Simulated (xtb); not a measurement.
Frequency calculation, with input and output: CH7Ge2NO (part 1 of 2)

The run: frequency calculation of CH7Ge2NO, SMILES O=C[NH][GeH2][GeH3]. Method and program: GFN1-xTB (xtb 6.7.1 later snapshot).

The geometry was optimised with GFN1-xTB.

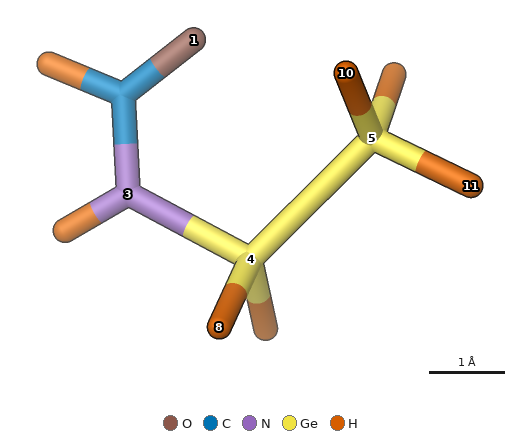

Figure 1. The structure as given in the input (stick view, seen at a tilt; atoms are numbered from 1 in the order of the input). Sticks mark near contacts. Bond lengths as drawn: C–H 1.11 Å, C–N 1.33 Å, C–O 1.22 Å, Ge–Ge 2.35 Å, Ge–H 1.49 to 1.51 Å, Ge–N 1.91 Å and H–N 1.01 Å.

## The input (start.xyz)
```
12

O      0.435964     1.766905    -0.202211
C      0.498976     1.531235     0.995909
N      0.245351     0.341130     1.532119
Ge    -0.252248    -1.136266     0.424861
Ge    -0.295645    -0.429072    -1.811215
H      0.779890     2.324377     1.721920
H      0.332641     0.278009     2.532636
H      0.741211    -2.189392     0.824064
H     -1.534566    -1.597444     1.055978
H      1.041641     0.031815    -2.289502
H     -0.682951    -1.561394    -2.734897
H     -1.310274     0.640098    -2.049662
```

## File input.inp
```
$hess
   sccacc=0.05
$end
```

Command:
```bash
xtb start.xyz --chrg 0 -I input.inp --gfn 1 --hess > run.log 2> xtb.err
```

## Output
```
* xtb version 6.7.1
   ID    Z sym.   atoms
    1    8 O      1
    2    6 C      2
    3    7 N      3
    4   32 Ge     4, 5
    5    1 H      6-12

           -------------------------------------------------
          |                Calculation Setup                |
           -------------------------------------------------

          program call               : xtb start.xyz --chrg 0 -I input.inp --gfn 1 --hess
          coordinate file            : start.xyz
          omp threads                :                     1

           -------------------------------------------------
          |                 G F N 1 - x T B                 |
           -------------------------------------------------

      * Hamiltonian:
        H0-scaling (s, p, d)           1.850000    2.250000    2.000000
        zeta-weighting                 0.000000
      * Dispersion:
        s8                             2.400000
        a1                             0.630000
        a2                             5.000000
        s9                             0.000000
      * Repulsion:
        kExp                           1.500000
        rExp                           1.000000
      * Coulomb:
        alpha                          2.000000
        third order                    atomic
        anisotropic                    false
      * Halogen bond correction:
        rad-scale                      1.300000
        damping                        0.440000

          ...................................................
          :                      SETUP                      :
          :.................................................:
          :  # basis functions                  46          :
          :  # atomic orbitals                  44          :
          :  # shells                           26          :
          :  # electrons                        30          :
          :  # halogen bonds                     0          :
          :  max. iterations                   250          :
          :  Hamiltonian                  GFN1-xTB          :
          :  restarted?                      false          :
          :  GBSA solvation                  false          :
          :  PC potential                    false          :
          :  electronic temp.          300.0000000     K    :
          :  accuracy                    1.0000000          :
          :  -> integral cutoff          0.2500000E+02      :
          :  -> integral neglect         0.1000000E-07      :
          :  -> SCF convergence          0.1000000E-05 Eh   :
          :  -> wf. convergence          0.2000000E-04 e    :
          :  Broyden damping             0.4000000          :
          :  net charge                          0          :
          :  unpaired electrons                  0          :
          ...................................................

 iter      E             dE          RMSdq      gap      omega  full diag
   1    -17.0879636 -0.170880E+02  0.595E+00    5.26       0.0  T
   2    -17.2567187 -0.168755E+00  0.335E+00    3.83       1.0  T
   3    -17.2637861 -0.706744E-02  0.184E+00    4.59       1.0  T
   4    -17.2664729 -0.268679E-02  0.656E-01    4.39       1.0  T
   5    -17.2759786 -0.950566E-02  0.350E-01    4.47       1.0  T
   6    -17.2821236 -0.614502E-02  0.741E-02    4.54       1.0  T
   7    -17.2822973 -0.173747E-03  0.223E-02    4.54       1.3  T
   8    -17.2822978 -0.423864E-06  0.761E-03    4.54       3.8  T
   9    -17.2822987 -0.884379E-06  0.177E-03    4.54      16.3  T
  10    -17.2822987 -0.114080E-07  0.682E-04    4.54      42.4  T
  11    -17.2822987 -0.413148E-08  0.260E-04    4.54     110.8  T
  12    -17.2822987 -0.780712E-09  0.470E-05    4.54     614.7  T
  13    -17.2822987 -0.394529E-10  0.151E-05    4.54    1913.0  T

   *** convergence criteria satisfied after 13 iterations ***

         #    Occupation            Energy/Eh            Energy/eV
      -------------------------------------------------------------
         1        2.0000           -0.7924946             -21.5649
       ...           ...                  ...                  ...
         9        2.0000           -0.5068190             -13.7912
        10        2.0000           -0.4932872             -13.4230
        11        2.0000           -0.4819413             -13.1143
        12        2.0000           -0.4811369             -13.0924
        13        2.0000           -0.4548905             -12.3782
        14        2.0000           -0.4508919             -12.2694
        15        2.0000           -0.4382256             -11.9247 (HOMO)
        16                         -0.2712421              -7.3809 (LUMO)
        17                         -0.2664279              -7.2499
        18                         -0.2448358              -6.6623
        19                         -0.2227480              -6.0613
        20                         -0.2159213              -5.8755
       ...                                ...                  ...
        44                          0.7206015              19.6086
      -------------------------------------------------------------
                  HL-Gap            0.1669836 Eh            4.5439 eV
             Fermi-level           -0.3547339 Eh           -9.6528 eV

 SCC (total)                   0 d,  0 h,  0 min,  0.009 sec
 SCC setup                      ...        0 min,  0.000 sec (  0.689%)
 Dispersion                     ...        0 min,  0.000 sec (  0.317%)
 classical contributions        ...        0 min,  0.000 sec (  0.072%)
 integral evaluation            ...        0 min,  0.002 sec ( 20.796%)
 iterations                     ...        0 min,  0.004 sec ( 39.069%)
 molecular gradient             ...        0 min,  0.003 sec ( 37.953%)
 printout                       ...        0 min,  0.000 sec (  1.001%)

         :::::::::::::::::::::::::::::::::::::::::::::::::::::
         ::                     SUMMARY                     ::
         :::::::::::::::::::::::::::::::::::::::::::::::::::::
         :: total energy             -17.143824254542 Eh    ::
         :: gradient norm              0.000083798534 Eh/a0 ::
         :: HOMO-LUMO gap              4.543854188822 eV    ::
         ::.................................................::
         :: SCC energy               -17.282298673452 Eh    ::
         :: -> electrostatic           0.096042001573 Eh    ::
         :: repulsion energy           0.142961393155 Eh    ::
         :: dispersion energy         -0.004486974245 Eh    ::
         :: halogen bond corr.         0.000000000000 Eh    ::
         :: add. restraining           0.000000000000 Eh    ::
         :: total charge              -0.000000000000 e     ::
         :::::::::::::::::::::::::::::::::::::::::::::::::::::

           -------------------------------------------------
          |                Numerical Hessian                |
           -------------------------------------------------
step length          :   0.00500
SCC accuracy         :   0.05000
Hessian scale factor :   1.00000
frozen atoms in %    :   0.00000    0
RMS gradient         :   0.00008
estimated CPU  time      0.01 min

writing file <hessian>, containing the non-mass-weighted Hessian matrix in atomic units (Eₕ/Bohr²).

 projected vibrational frequencies (cm⁻¹)
eigval :       -0.00    -0.00    -0.00    -0.00    -0.00     0.00
eigval :      -44.91   123.91   182.67   197.99   204.92   282.94
eigval :      303.70   434.27   448.57   454.29   550.89   618.80
eigval :      621.53   719.05   770.69   830.49   869.75   871.49
eigval :      947.67  1122.70  1329.90  1387.69  1669.67  1999.34
eigval :     2050.05  2067.51  2116.81  2131.38  2811.11  3498.06
           -------------------------------------------------
          |                Property Printout                |
           -------------------------------------------------

    * Orbital Energies and Occupations

         #    Occupation            Energy/Eh            Energy/eV
      -------------------------------------------------------------
         1        2.0000           -0.7924947             -21.5649
       ...           ...                  ...                  ...
         3        2.0000           -0.6710111             -18.2591
         4        2.0000           -0.6416823             -17.4611
         5        2.0000           -0.6274567             -17.0740
         6        2.0000           -0.6168079             -16.7842
         7        2.0000           -0.5809523             -15.8085
         8        2.0000           -0.5619827             -15.2923
         9        2.0000           -0.5068191             -13.7912
        10        2.0000           -0.4932874             -13.4230
        11        2.0000           -0.4819413             -13.1143
        12        2.0000           -0.4811369             -13.0924
        13        2.0000           -0.4548906             -12.3782
        14        2.0000           -0.4508920             -12.2694
        15        2.0000           -0.4382257             -11.9247 (HOMO)
        16                         -0.2712422              -7.3809 (LUMO)
        17                         -0.2664279              -7.2499
        18                         -0.2448359              -6.6623
        19                         -0.2227480              -6.0613
        20                         -0.2159213              -5.8755
        21                         -0.1601213              -4.3571
        22                         -0.1460529              -3.9743
        23                         -0.1326159              -3.6087
        24                         -0.1200902              -3.2678
        25                         -0.1106792              -3.0117
        26                         -0.0923596              -2.5132
       ...                                ...                  ...
        44                          0.7206014              19.6086
      -------------------------------------------------------------
                  HL-Gap            0.1669835 Eh            4.5439 eV
             Fermi-level           -0.3547339 Eh           -9.6528 eV

  Mulliken/CM5 charges         n(s)   n(p)   n(d)
     1     -0.51286 -0.56441   1.695  4.817  0.000
     2      0.47411  0.53695   0.984  2.542  0.000
     3     -0.40444 -0.74228   1.498  3.907  0.000
     4      0.23101  0.14685   1.434  1.976  0.359
     5      0.10465 -0.08737   1.437  2.141  0.318
     6      0.01872  0.08961   0.981  0.000  0.000
     7      0.21762  0.41306   0.782  0.000  0.000
     8     -0.03622  0.03172   1.036  0.000  0.000
     9     -0.03611  0.03183   1.036  0.000  0.000
    10     -0.00322  0.06526   1.003  0.000  0.000
    11     -0.04998  0.01357   1.050  0.000  0.000
    12     -0.00328  0.06520   1.003  0.000  0.000

Wiberg/Mayer (AO) data.
largest (>0.10) Wiberg bond orders for each atom

 ---------------------------------------------------------------------------
     #   Z sym  total        # sym  WBO       # sym  WBO       # sym  WBO
```

Timing: the xtb run behind this (12 atoms in its input) needed 0.57 s (wall time) on one thread of Arm Neoverse V2. The host was shared with other jobs.
